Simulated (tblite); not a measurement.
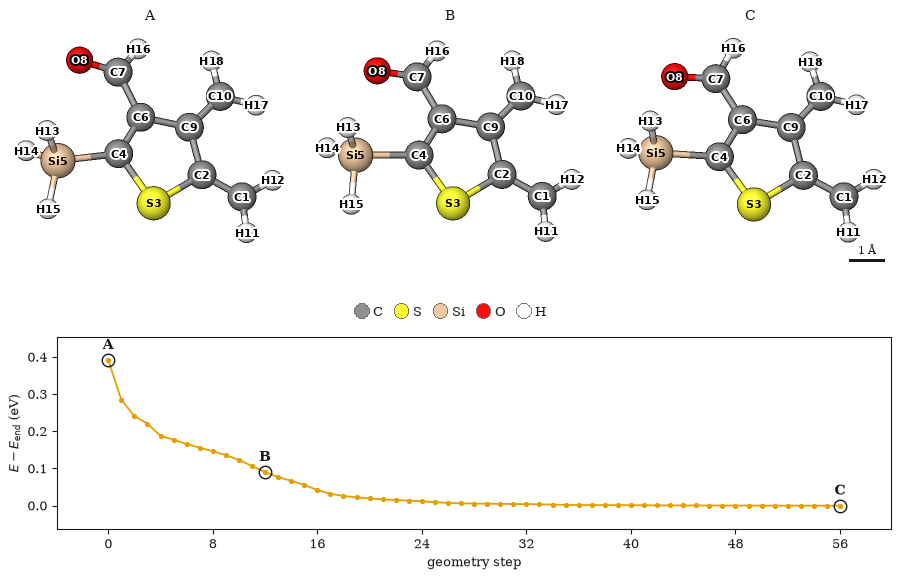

Frames of a relaxation of C7H8OSSi, marked on the history of the run. The picture is a ball-and-stick view, seen at a tilt.

Level of theory: tblite 0.8.0, GFN2-xTB geometry optimisation, gas phase. 

**What happens along the run?**

Over 56 geometry steps the energy falls by 0.392 eV. The largest move after the best rigid fit is that of O8, 0.50 Å. By element the largest moves are O 0.50 Å, H 0.39 Å, Si 0.24 Å, C 0.23 Å, S 0.06 Å. Some distances before and after: Si5–O8 3.124 → 2.434 Å, C6–C7 1.494 → 1.425 Å, C4–Si5 1.831 → 1.896 Å, S3–C4 1.765 → 1.710 Å. Bond angles that change, for instance: H13–Si5–H14 110.4° → 121.9°, S3–C4–Si5 115.2° → 125.9°, C4–Si5–H15 111.4° → 101.4°. The run took 0.48 s on 1 thread of Intel(R) Xeon(R) 6975P-C, on a shared host. From step 0 to 12: O8 moves most (0.31 Å), energy −0.301 eV. From step 12 to 56: H16 moves most (0.25 Å), energy −0.090 eV.

```json
{"step": "0", "E − E(0), eV": "0.0000"}
{"step": "1", "E − E(0), eV": "-0.1068"}
{"step": "2", "E − E(0), eV": "-0.1508"}
{"step": "3", "E − E(0), eV": "-0.1711"}
{"step": "4", "E − E(0), eV": "-0.2041"}
{"step": "5", "E − E(0), eV": "-0.2141"}
{"step": "6", "E − E(0), eV": "-0.2262"}
{"step": "7", "E − E(0), eV": "-0.2358"}
{"step": "8", "E − E(0), eV": "-0.2452"}
{"step": "9", "E − E(0), eV": "-0.2557"}
{"step": "10", "E − E(0), eV": "-0.2688"}
{"step": "12", "E − E(0), eV": "-0.3013"}
{"step": "15", "E − E(0), eV": "-0.3361"}
{"step": "17", "E − E(0), eV": "-0.3597"}
{"step": "20", "E − E(0), eV": "-0.3723"}
{"step": "22", "E − E(0), eV": "-0.3765"}
{"step": "25", "E − E(0), eV": "-0.3824"}
{"step": "27", "E − E(0), eV": "-0.3855"}
{"step": "29", "E − E(0), eV": "-0.3865"}
{"step": "32", "E − E(0), eV": "-0.3875"}
{"step": "34", "E − E(0), eV": "-0.3888"}
{"step": "37", "E − E(0), eV": "-0.3902"}
{"step": "39", "E − E(0), eV": "-0.3904"}
{"step": "41", "E − E(0), eV": "-0.3907"}
{"step": "44", "E − E(0), eV": "-0.3911"}
{"step": "46", "E − E(0), eV": "-0.3913"}
{"step": "49", "E − E(0), eV": "-0.3915"}
{"step": "51", "E − E(0), eV": "-0.3916"}
{"step": "54", "E − E(0), eV": "-0.3917"}
{"step": "56", "E − E(0), eV": "-0.3917"}
```
